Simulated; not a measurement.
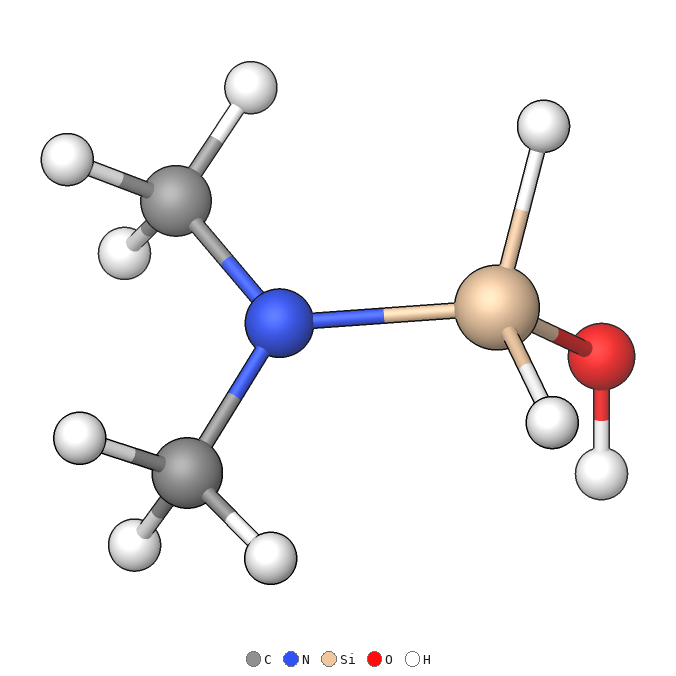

Starting geometry of the run.

Input:

```yaml
crystal:
  periodic: [false, false, false]
  atoms:
    - {symbol: C, position_ang: [-0.835858, 1.089100, 0.805263]}
    - {symbol: N, position_ang: [0.146785, 0.191166, 0.248902]}
    - {symbol: C, position_ang: [0.695754, -0.735395, 1.206342]}
    - {symbol: Si, position_ang: [0.376459, 0.049158, -1.437083]}
    - {symbol: O, position_ang: [-0.788933, -0.746829, -2.295495]}
    - {symbol: H, position_ang: [-1.716688, 0.555413, 1.189134]}
    - {symbol: H, position_ang: [-0.409938, 1.666409, 1.636064]}
    - {symbol: H, position_ang: [-1.179439, 1.797192, 0.047980]}
    - {symbol: H, position_ang: [1.458320, -1.361175, 0.738209]}
    - {symbol: H, position_ang: [-0.071841, -1.396584, 1.634521]}
    - {symbol: H, position_ang: [1.168531, -0.200725, 2.040474]}
    - {symbol: H, position_ang: [1.678911, -0.650911, -1.598573]}
    - {symbol: H, position_ang: [0.344153, 1.404080, -2.031853]}
    - {symbol: H, position_ang: [-0.879216, -1.690199, -2.155189]}
basis:
  gaussian: {orbitals: "6-31G*"}
hamiltonian: {xc: {name: PBE}}
md: {timestep: 0.5 fs, n_steps: 30, ensemble: nvt_nose_hoover, temperature: 300, initial_velocities: maxwell_boltzmann, seed: 664}
```

It was started with:

```sh
dft run in.yaml --threads 4 --pin off --events-out ev --progress --plain --max-ram 10444MiB
```

Result (its end):

```
mean field -13624.50683473 eV, -500.6913911540 hartree, gradient 2.8e-5 eV, S^2 0.000000; 1 other end points of the search recorded, 0 dependent functions left out
the calculation of the forces begins
reference -13624.50686753 eV, -500.6913923591 hartree; 25, 25 occupied and 72, 72 virtual orbitals, 1259 factors
md step    30: t =    15.00 fs  T =   182.0 K  F+E_penalty+E_count = -13624.50683473 eV  E_kin = 0.282315 eV  conserved = -13624.22674478 eV  (30 SCF iters)
Total energy: -13624.50686753 eV, -500.6913923591 hartree
Atom 0 at    -0.866068     1.091666     0.784613 Å, force    -0.332012     0.324143     0.221791 eV/Å
Atom 1 at     0.158021     0.181466     0.260719 Å, force    -0.228357    -0.011335     0.136597 eV/Å
Atom 2 at     0.719183    -0.757278     1.235420 Å, force    -1.430746    -0.773806    -0.501046 eV/Å
Atom 3 at     0.398760     0.053983    -1.440423 Å, force    -0.806488     0.181175     0.116540 eV/Å
Atom 4 at    -0.816920    -0.733548    -2.304329 Å, force     0.229920     0.736163    -0.280494 eV/Å
Atom 5 at    -1.729886     0.492941     1.266887 Å, force     1.067942     0.886007    -0.136005 eV/Å
Atom 6 at    -0.375056     1.864131     1.481296 Å, force    -0.824126    -0.951510    -0.287447 eV/Å
Atom 7 at    -1.345828     1.698030    -0.039853 Å, force     0.482346    -0.521511     0.423493 eV/Å
Atom 8 at     1.249760    -1.592903     0.709464 Å, force     0.032698     0.597589     0.359808 eV/Å
Atom 9 at    -0.116583    -1.249127     1.834844 Å, force     0.593873     0.332693    -0.378367 eV/Å
Atom 10 at     1.351659    -0.229727     1.934683 Å, force     0.719671     0.159785     0.591799 eV/Å
Atom 11 at     1.732265    -0.573635    -1.568792 Å, force     0.339994    -0.209475    -0.200150 eV/Å
Atom 12 at     0.202940     1.413036    -1.983305 Å, force     0.264628     0.328713    -0.173470 eV/Å
Atom 13 at    -0.828958    -1.679532    -2.165831 Å, force    -0.109342    -1.078631     0.106951 eV/Å
Dipole moment:     0.057867    -0.275485     0.325794 e Å
```

Self-consistency was reached.

Cost: the run behind this (14 atoms in its input) took 29 s of wall time on 4 threads of AMD EPYC 7R13. The host was shared with other jobs. The program was a development build.
